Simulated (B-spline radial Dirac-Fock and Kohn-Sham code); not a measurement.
Mendelevium (Z = 101). Method: a Dirac–Hartree–Slater potential of the neutral atom, no hole, surface-current nucleus (computed with a B-spline radial atomic code).

Predict the main features of the following plot. K-shell internal conversion coefficients against transition energy, at the marked points and joined by straight lines (also across edges).

E3 goes from 0.0490 at 154 keV to 0.00842 at 1950 keV; M4 goes from 10.8 at 154 keV to 0.0519 at 1950 keV; E5 goes from 0.00342 at 154 keV to 0.0218 at 1950 keV.

The computed plot:

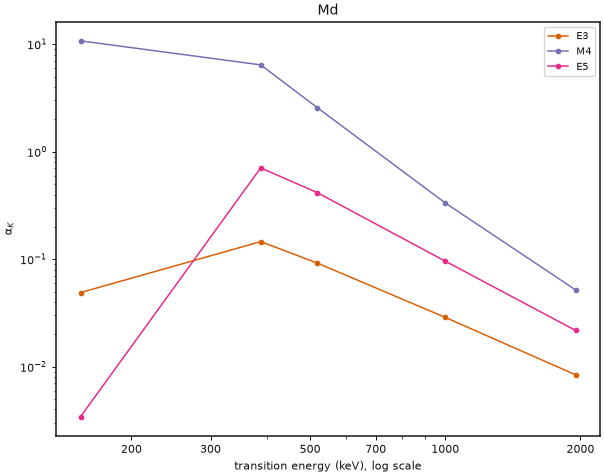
